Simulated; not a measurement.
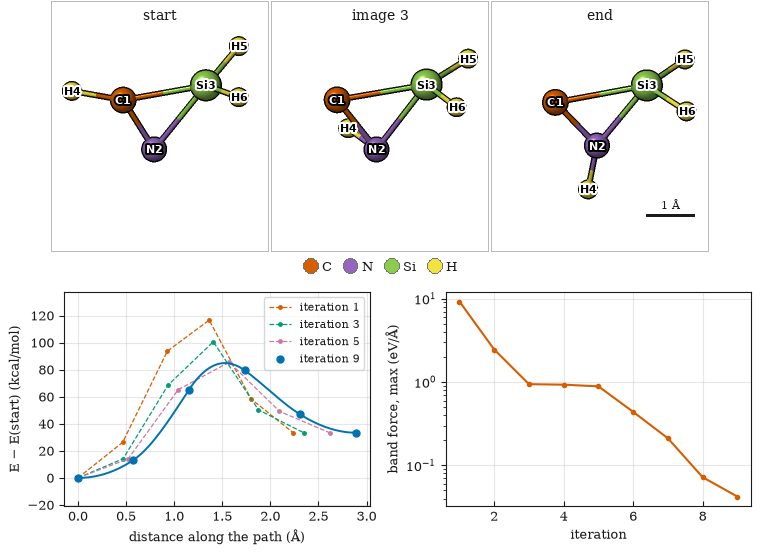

A search for the minimum-energy path of CH3NSi by the nudged elastic band. Images are numbered from 0 (start) to 5 (end). The plot follows the band through its iterations. The picture is a ball-and-stick view, seen from a free direction.

Method: RKS PBE0-D4/STO-3G. Settings: 4 movable images; no climbing image; force threshold 0.05 eV/Å; iteration limit 60; starting path through a guess of the saddle point.

> How did the profile develop, and is the result final?

The run is converged, with reservations. The band converged in 9 iterations. The largest component of the band force went from 9.2 to 0.042 eV/Å. No image climbed, so unless symmetry puts the highest image on the saddle point, the true maximum along this path can be higher. The first iteration put the highest image at 116.7 kcal/mol. The energy climbs by 79.6 kcal/mol to image 3 and then falls by 46.1 kcal/mol, so the end point sits at +33.4 kcal/mol.

Limits of the set-up: STO-3G is a minimal basis, so the numbers are rough.

Cost: 28 s on 1 thread of Arm Neoverse V2, on a shared host, peak memory 0.081 GiB.
